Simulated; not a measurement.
```csv
atom,x (Å),y (Å),z (Å)
N,0.8338,-1.5357,1.6656
C,0.5060,-0.8515,0.7960
Sn,0.0096,0.3311,-0.8863
H,-1.6485,0.0382,-1.1840
H,0.3490,1.9444,-0.4326
```

Geometry: PBE0-D4/def2-TZVP; core potentials replace the inner electrons of Sn.

Computed with UKS PBE0-D4/def2-TZVPP.

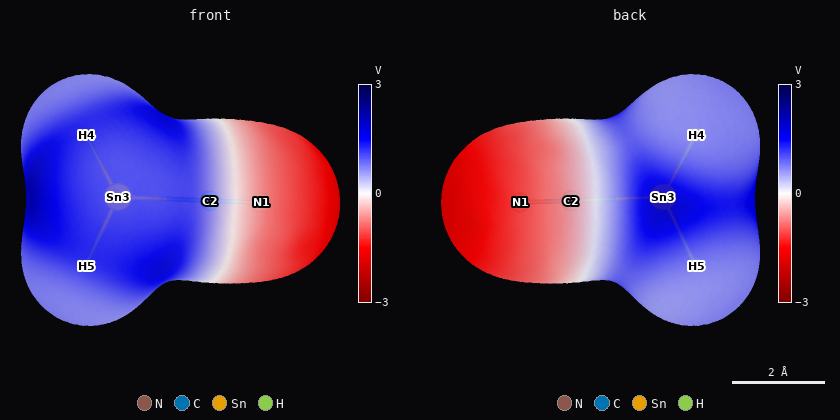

CH₂NSn (SMILES N#[C][SnH2]) (doublet). The electrostatic potential painted on the density surface at 0.002 e/bohr³, seen from the front and from behind; red is negative and blue positive.

### Describe the electrostatic potential map.

The most negative region (about −1.8 V) lies over N1, the most positive (about +2.1 V) over Sn3. N1 is a likely acceptor of a hydrogen bond.

Timing: a run of the PBE0-D4/def2-TZVPP single point behind this (5 atoms in its input) took 2.2 s on 2 threads (processor not recorded). The program was a development build.
